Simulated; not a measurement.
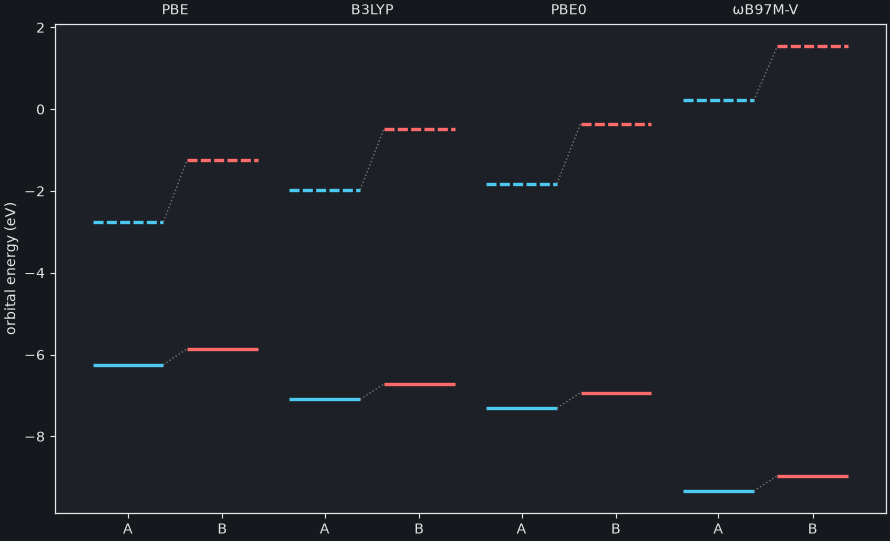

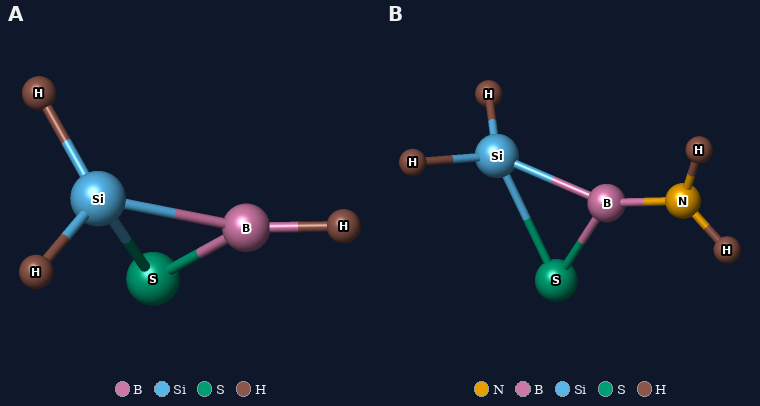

One change: A, BSiH₃S (SMILES B1[SiH2]S1), becomes B, BSiNH₄S (SMILES NB1[SiH2]S1). H on B is replaced by NH₂. HOMO (solid) and LUMO (dashed) computed in def2-TZVPP at PBE0-D4/def2-TZVP geometries, both minima by their frequencies, gas phase. Empty levels above zero depend strongly on the basis.

**What does the change do to HOMO and LUMO?**

PBE: the HOMO rises by 0.39 eV, the LUMO rises by 1.51 eV, and the separation goes from 3.49 to 4.61 eV. B3LYP: the HOMO rises by 0.37 eV, the LUMO rises by 1.48 eV, and the separation goes from 5.12 to 6.23 eV. PBE0: the HOMO rises by 0.38 eV, the LUMO rises by 1.47 eV, and the separation goes from 5.49 to 6.58 eV. ωB97M-V: the HOMO rises by 0.37 eV, the LUMO rises by 1.33 eV, and the separation goes from 9.55 to 10.50 eV.

**Do the functionals agree on the effect?**

They agree on the direction for both levels; the HOMO shift lies between 0.37 and 0.39 eV and the LUMO shift between 1.33 and 1.51 eV, while the separations themselves differ by up to 6.1 eV between functionals.
